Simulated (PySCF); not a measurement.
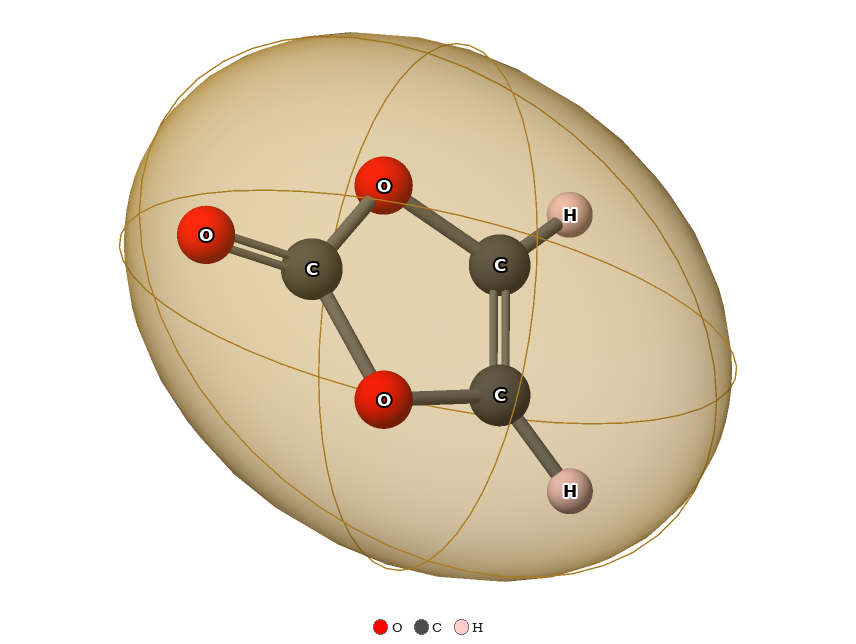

The ellipsoid shows the static dipole polarisability: its half-axes are proportional to the principal values. Computed geometry: PBE0-D3(BJ)/def2-SVP optimisation. No frequency run is at hand to confirm it as a minimum. Method: ωB97X-D/def2-SVPD (PySCF 2.14.0).

**How large and how anisotropic is the polarisability?**

Principal values 28.9, 43.8, 54.4 bohr³; mean 42.4 bohr³ (6.28 Å³); anisotropy 22.2 bohr³, so the longest axis is 1.88 times the shortest.

Run time: the TDDFT wB97X-D/def2-SVPD run behind this (8 atoms in its input) took 24 s (wall time) on one thread of Arm Neoverse V1, with a peak memory of 0.6 GiB. The host was shared with other jobs.
